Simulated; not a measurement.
## Single-point calculation, with input and output: C₂H₅GeN (charge −1)

The run: single-point calculation of C₂H₅GeN, charge −1, multiplicity 2. Method and program: HF/def2-SVP, UHF.

The geometry was optimised with B3LYP/def2-SVP.

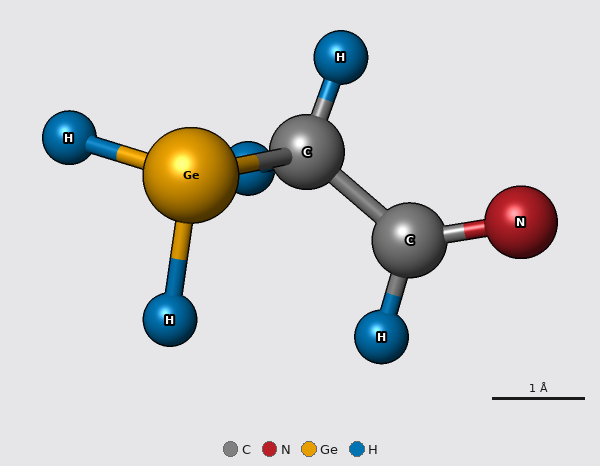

*The structure (ball-and-stick view, seen at a tilt). Sticks mark near contacts.*

Input file
```yaml
crystal:
  periodic: [false, false, false]
  atoms:
    - {symbol: C, position_ang: [-0.151581, -0.813666, -1.122367]}
    - {symbol: "N", position_ang: [-0.083818, -0.806231, -2.380134]}
    - {symbol: Ge, position_ang: [1.134313, 1.092914, 0.856972]}
    - {symbol: C, position_ang: [-0.551710, 0.275691, -0.196646]}
    - {symbol: H, position_ang: [0.179353, -1.751223, -0.610165]}
    - {symbol: H, position_ang: [0.243823, 1.366580, 2.195442]}
    - {symbol: H, position_ang: [1.591724, -0.371550, 1.402027]}
    - {symbol: H, position_ang: [-1.055272, 1.089110, -0.742441]}
    - {symbol: H, position_ang: [-1.218433, -0.128024, 0.580313]}
basis:
  gaussian:
    orbitals: def2-SVP
total_charge: -1
hamiltonian:
  xc: hf
magnetization:
  spin_polarized: true
  initial_magnetization: 1
```

Hardware: 1 thread of Arm Neoverse V1, 24 GiB of memory available, shared host.

Command:
```bash
dft run input.yaml --threads 1 --pin off --max-ram 3480MiB --events-out events.jsonl --progress --plain --runs-dir runs
```

Output
```
Functional definition: HF
  name "HF"
  exchange = exact_x
  correlation = 0
1009 factors; integrals over basis functions are off by at most 1.3e-3 eV
mean field evaluation 1: about -60080.6939 eV, gradient 1.9e1 eV
mean field evaluation 2: about -60080.7510 eV, gradient 1.9e1 eV
mean field evaluation 4: about -60083.6158 eV, gradient 3.7e0 eV
mean field evaluation 8: about -60083.8153 eV, gradient 4.9e-1 eV
mean field evaluation 16: about -60083.8530 eV, gradient 7.3e-5 eV
mean field -60083.85298747 eV, -2208.0408709911 hartree, gradient 7.3e-5 eV, S^2 0.892898; 1 other end points of the search recorded, 0 dependent functions left out
reference -60083.85298747 eV, -2208.0408709911 hartree; 29, 28 occupied and 70, 71 virtual orbitals, 1009 factors
Total energy: -60083.85298747 eV, -2208.0408709911 hartree
```

Summary

| quantity | value |
| --- | --- |
| outcome | converged |
| total energy | −2208.040871 hartree |
| basis functions | 99 |
| ⟨S²⟩ | 0.893 |
| SCF solution under orbital rotations | stable |
| wall time | 3.6 s |
| peak memory | 0.23 GiB |

Remarks

⟨S²⟩ is 0.89 against 0.75 for a pure state: the solution is spin-contaminated.
